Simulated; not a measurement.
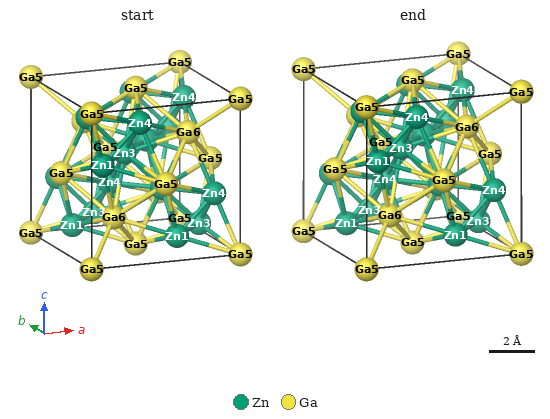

The structure of a crystal of Zn$_{2}$Ga (built on the cubic Laves (C15)_227 type) (coarse preliminary run) before (left) and after (right) a relaxation, at one scale.

The picture is a ball-and-stick view of the conventional cell (4 times the calculation's cell), seen slightly off an axis. Lengths and directions refer to the drawn axes.

Case: cubic Laves (C15) type (Fd-3m, No. 227).

All numbers below come from DFT PBE, scalar-relativistic, plane waves, PAW.

The input:
```yaml
crystal:
  lattice:
    - [0.0, 3.5861793069, 3.5861793069]
    - [3.5861793069, 0.0, 3.5861793069]
    - [3.5861793069, 3.5861793069, 0.0]
  atoms:
    - { symbol: Zn, position: [0.625, 0.625, 0.625] }
    - { symbol: Zn, position: [0.125, 0.625, 0.625] }
    - { symbol: Zn, position: [0.625, 0.625, 0.125] }
    - { symbol: Zn, position: [0.625, 0.125, 0.625] }
    - { symbol: Ga, position: [0.0, 0.0, 0.0] }
    - { symbol: Ga, position: [0.25, 0.25, 0.25] }
basis:
  ecutwfc: 420
kpoints:
  mp_grid: { grid: [4, 4, 4] }
hamiltonian:
  xc: pbe
scf:
  occupations: { method: gaussian, width: 0.1 }
  lower_state_search: "off"
output:
  forces: true
  stress: true
  eigenvalues: true
relax:
  adjacent_minimum: "off"
  f_tol: 0.04
  max_steps: 70
  cell: { stress_tol: 0.4 }
```

Run as
```bash
dft run input.yaml --threads 1 --pin off --max-ram 2560MiB --backend cpu --events-out ev --progress --plain --runs-dir out
```

### Describe what moved and what it gained.

Over 2 accepted moves (3 points after the start) the energy falls by 0.271 eV per cell of the calculation. All forces vanish by symmetry, so only the cell relaxes. The pressure goes from 7.75 to 0.16 GPa. The SCF was repeated once at an unchanged geometry on a basis and grid sized afresh for the cell, which shifted the energy by 5.9 meV per cell of the calculation at most. The atoms keep their places relative to the cell (all moves are under 0.005 Å). The volume changes by +12.6 %, with a = b = c 7.172 → 7.462 Å (+4.0 %). Near-neighbour distances that change, for instance: Ga5–Ga6 3.106 → 3.231 Å, Zn1–Ga5 2.974 → 3.094 Å, Zn1–Zn2 2.536 → 2.638 Å. The space group stays Fd-3m (No. 227).

Run time: the PBE cell relaxation behind this (6 atoms in its input) needed 11 s (wall time) on one thread of Arm Neoverse V2, with a peak memory of 0.38 GiB. The host was shared with other jobs. The program was a development build.
